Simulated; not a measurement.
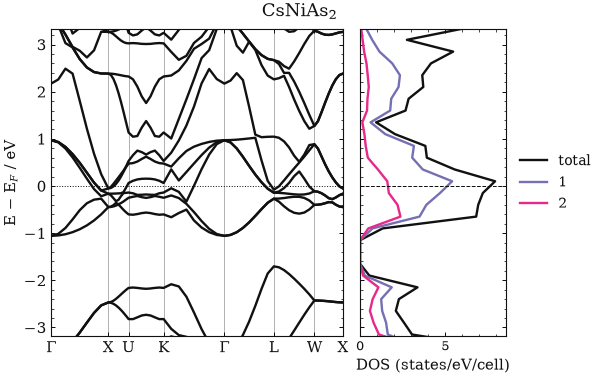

Band structure and density of states. Energies are counted from the Fermi level. The path runs straight from each named point to the next. The partial curves are projected on Löwdin-orthogonalised atomic shells.

Structure: CsNiAs2, space group Fd-3m, 8 atoms in the cell.

Method: DFT with PBE, PAW plane waves, no spin polarisation, 5×5×5 k mesh, 420 eV cutoff, Methfessel-Paxton smearing of 0.035 eV.

Question: The numbered curves are projections. Which is which? The candidates: As 4p, Ni 3d.

Answer: 1 is As 4p; 2 is Ni 3d.

Question: Does this material conduct, going by its bands?

Answer: A metal: bands cross the Fermi level along this path.

The run has no spin polarisation, so a magnetic state may lie lower. The structure was built from a prototype or by substitution, so it need not be a known phase. The cell is at 36 GPa in this functional.

The run behind this (8 atoms in its input) needed 1.8 min of wall time on one thread (processor not recorded). The program was a development build.
